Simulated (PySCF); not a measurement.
Geometry relaxation, with input and output: SiHSI3

The run: geometry relaxation of SiHSI3 (I3Si(SH)). Method and program: PBE0-D3(BJ)/def2-SVP geometry optimisation, gas phase (PySCF 2.14.0).

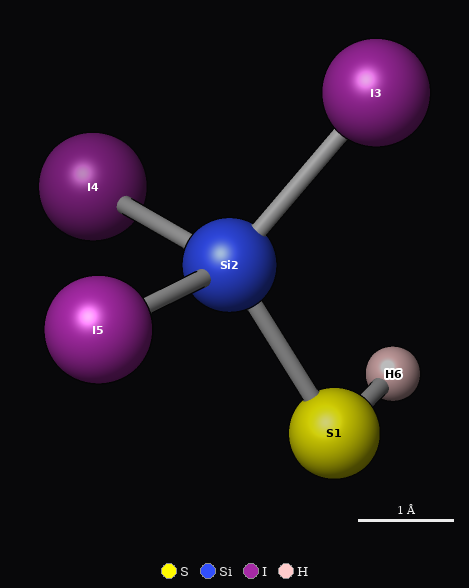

*The structure as given in the input (ball-and-stick view, seen at a tilt; atoms are numbered from 1 in the order of the input).*

### Input file
```
{"job": {"xc": "PBE0", "basis": "def2-SVP", "d3": "d3bj", "grid": 1, "maxiter": 30, "shake": 0.01, "kind": "geom"}, "charge": 0, "multiplicity": 1}
S      1.674320    -0.807980    -0.163660
Si    -0.374970    -0.061840    -0.105400
I     -1.171660     0.157470     2.226220
I     -0.518540     2.156780    -1.201870
I     -1.757320    -1.705680    -1.314940
H      2.172330     0.231230     0.514980
```

The first line tells a small driver script what to run in PySCF; the rest is the geometry in Å.

Run as:
```bash
OMP_NUM_THREADS=2 python <driver script> task.json out
```

### The program's output
```
step   0  E = -1581.11629620  max force = 0.017675
step   1  E = -1581.11764204  max force = 0.003187
step   2  E = -1581.11780576  max force = 0.001137
step   3  E = -1581.11789198  max force = 0.000704
step   4  E = -1581.11792842  max force = 0.000438
step   5  E = -1581.11796506  max force = 0.000465
step   6  E = -1581.11798969  max force = 0.000291
step   7  E = -1581.11799334  max force = 0.000138
optimisation converged
```

### Trajectory as extended XYZ (Å, eV, eV/Å), 8 frames, from step=0 to step=7
```
6
Properties=species:S:1:pos:R:3:forces:R:3 step=0 energy=-43024.36588
S     1.6743   -0.8080   -0.1637   -0.9089  -0.1800  -0.2489
Si   -0.3750   -0.0618   -0.1054    0.4013  -0.0670  -0.0179
I    -1.1717    0.1575    2.2262    0.1138  -0.0079  -0.3542
I    -0.5185    2.1568   -1.2019   -0.0035  -0.3798   0.1908
I    -1.7573   -1.7057   -1.3149    0.2890   0.2680   0.2058
H     2.1723    0.2312    0.5150    0.1083   0.3666   0.2245
6
Properties=species:S:1:pos:R:3:forces:R:3 step=1 energy=-43024.40250
S     1.6306   -0.3877   -0.7131    0.1639   0.0433   0.1068
Si   -0.3524   -0.1233   -0.0029   -0.0878  -0.0658  -0.0542
I    -0.4609    0.1567    2.4195    0.0524  -0.0373   0.0450
I    -1.4357    1.8143   -1.0128   -0.0498   0.0937  -0.0430
I    -1.4892   -2.1637   -0.7025   -0.0212   0.0123   0.0174
H     2.1317    0.6740   -0.0320   -0.0574  -0.0462  -0.0720
6
Properties=species:S:1:pos:R:3:forces:R:3 step=2 energy=-43024.40696
S     1.6403   -0.3943   -0.6975    0.0377  -0.0107   0.0411
Si   -0.3542   -0.1270   -0.0074   -0.0584   0.0173  -0.0526
I    -0.4470    0.1414    2.4210    0.0221  -0.0193  -0.0022
I    -1.4339    1.8265   -1.0201    0.0246  -0.0325   0.0267
I    -1.5012   -2.1631   -0.7007   -0.0074   0.0275   0.0078
H     2.1200    0.6869   -0.0391   -0.0185   0.0178  -0.0207
6
Properties=species:S:1:pos:R:3:forces:R:3 step=3 energy=-43024.40930
S     1.6491   -0.4017   -0.6785   -0.0216  -0.0333  -0.0033
Si   -0.3549   -0.1323   -0.0103    0.0150   0.0159  -0.0085
I    -0.4394    0.1289    2.4199   -0.0031  -0.0074   0.0046
I    -1.4196    1.8260   -1.0222    0.0163  -0.0094   0.0159
I    -1.5141   -2.1590   -0.6993   -0.0086  -0.0020  -0.0087
H     2.1029    0.7085   -0.0534    0.0020   0.0362   0.0000
6
Properties=species:S:1:pos:R:3:forces:R:3 step=4 energy=-43024.41029
S     1.6530   -0.4080   -0.6671   -0.0218  -0.0147  -0.0055
Si   -0.3538   -0.1361   -0.0084    0.0225  -0.0013   0.0178
I    -0.4416    0.1215    2.4234   -0.0105  -0.0064  -0.0069
I    -1.4056    1.8265   -1.0208    0.0078   0.0067   0.0083
I    -1.5200   -2.1581   -0.7002   -0.0004   0.0016  -0.0066
H     2.0921    0.7246   -0.0707    0.0024   0.0141  -0.0070
6
Properties=species:S:1:pos:R:3:forces:R:3 step=5 energy=-43024.41129
S     1.6561   -0.4164   -0.6543   -0.0116   0.0043  -0.0046
Si   -0.3514   -0.1404   -0.0024    0.0164  -0.0066   0.0239
I    -0.4527    0.1125    2.4293   -0.0099  -0.0056  -0.0047
I    -1.3873    1.8287   -1.0161    0.0025   0.0163   0.0025
I    -1.5223   -2.1571   -0.7008   -0.0009  -0.0028  -0.0063
H     2.0817    0.7430   -0.0995    0.0036  -0.0056  -0.0108
6
Properties=species:S:1:pos:R:3:forces:R:3 step=6 energy=-43024.41196
S     1.6578   -0.4239   -0.6435   -0.0008   0.0094  -0.0031
Si   -0.3491   -0.1437    0.0061    0.0010  -0.0061   0.0150
I    -0.4700    0.1045    2.4371   -0.0026  -0.0070  -0.0038
I    -1.3699    1.8326   -1.0098    0.0011   0.0140   0.0015
I    -1.5206   -2.1574   -0.7014   -0.0012   0.0014  -0.0026
H     2.0759    0.7583   -0.1323    0.0025  -0.0116  -0.0070
6
Properties=species:S:1:pos:R:3:forces:R:3 step=7 energy=-43024.41206
S     1.6574   -0.4259   -0.6412    0.0009   0.0027  -0.0020
Si   -0.3488   -0.1441    0.0099   -0.0027   0.0001   0.0028
I    -0.4787    0.1020    2.4401    0.0029  -0.0068  -0.0002
I    -1.3650    1.8349   -1.0071    0.0028   0.0071   0.0040
I    -1.5177   -2.1581   -0.7010   -0.0050   0.0016  -0.0028
H     2.0768    0.7616   -0.1445    0.0011  -0.0046  -0.0018
```

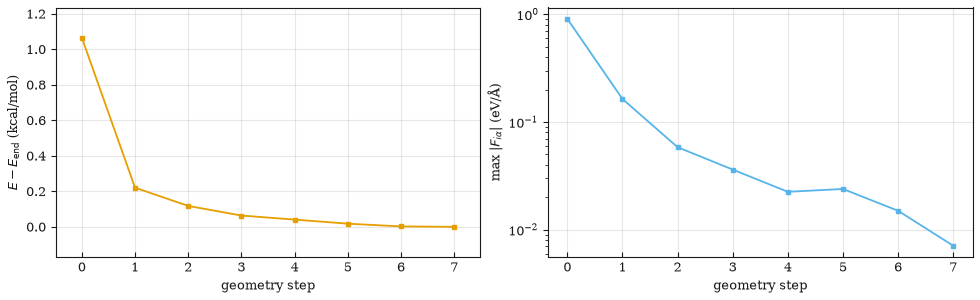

*Progress of the relaxation, step by step (steps are counted from 0).*

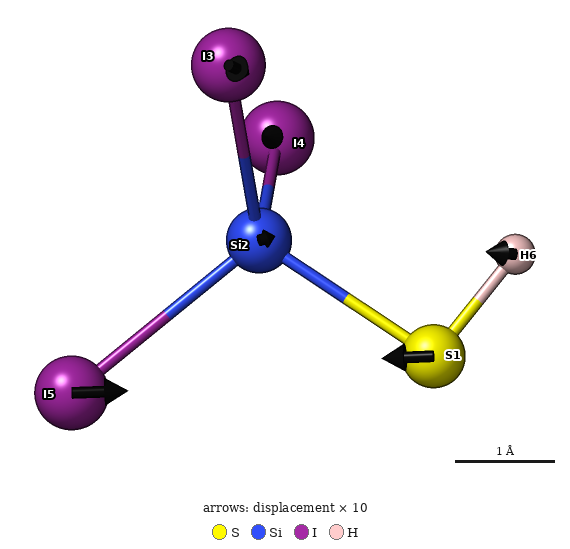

*The starting structure with the displacements as black arrows, magnified 10 times (ball-and-stick view, seen at a tilt). The two geometries are laid on each other by the best rigid fit.*

Over 7 geometry steps the energy falls by 1.06 kcal/mol. Largest force component: 0.91 eV/Å at the start, 0.0071 eV/Å at the end. I5 moves most after the best rigid fit: 0.058 Å. Largest moves by element: I 0.058 Å, S 0.054 Å, H 0.034 Å, Si 0.018 Å. Distances before and after: S1–Si2 2.182 → 2.128 Å, Si2–I4 2.479 → 2.446 Å, Si2–I5 2.465 → 2.435 Å, Si2–I3 2.474 → 2.446 Å. (Atoms are counted from 1 in the order of the input.)

### Results in brief

```json
{"quantity": "outcome", "value": "converged"}
{"quantity": "total energy", "value": "−1581.117993 hartree"}
{"quantity": "dipole moment", "value": "0.94 D"}
{"quantity": "point group", "value": "Cs"}
{"quantity": "hardware", "value": "2 CPU threads, shared host"}
{"quantity": "wall time", "value": "53 s (CPU time 79 s)"}
{"quantity": "peak memory", "value": "0.53 GiB"}
```

Hardware: 2 threads of Arm Neoverse V2. The machine was shared with other jobs.
